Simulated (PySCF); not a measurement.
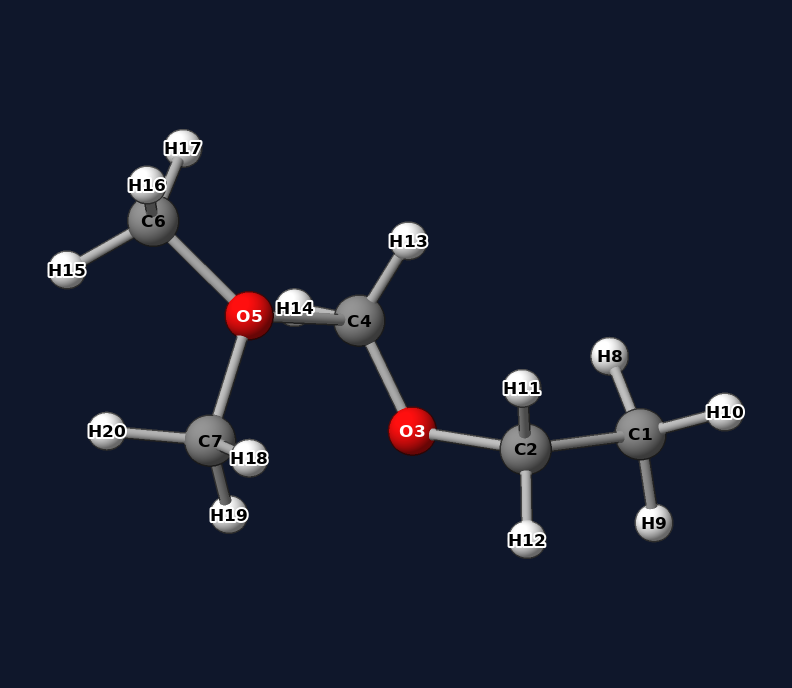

The questions are on isotropic NMR shieldings of the O atoms. State: charge +1, singlet. Geometry: a frame of a GFN2-xTB molecular-dynamics simulation, not a minimum. Properties computed with GIAO PBE0/pcSseg-1 NMR shielding, non-relativistic, gas phase (PySCF 2.14.0).

Give the isotropic NMR shieldings of the O atoms atom by atom.

```csv
atom,σ (ppm)
O3,176.9
O5,293.1
```

The PBE0/pcSseg-1 NMR shielding run behind this (20 atoms in its input) took 16 s on one thread of Intel Xeon 6975P-C, with a peak memory of 0.85 GiB. The host was shared, so the time is rough.
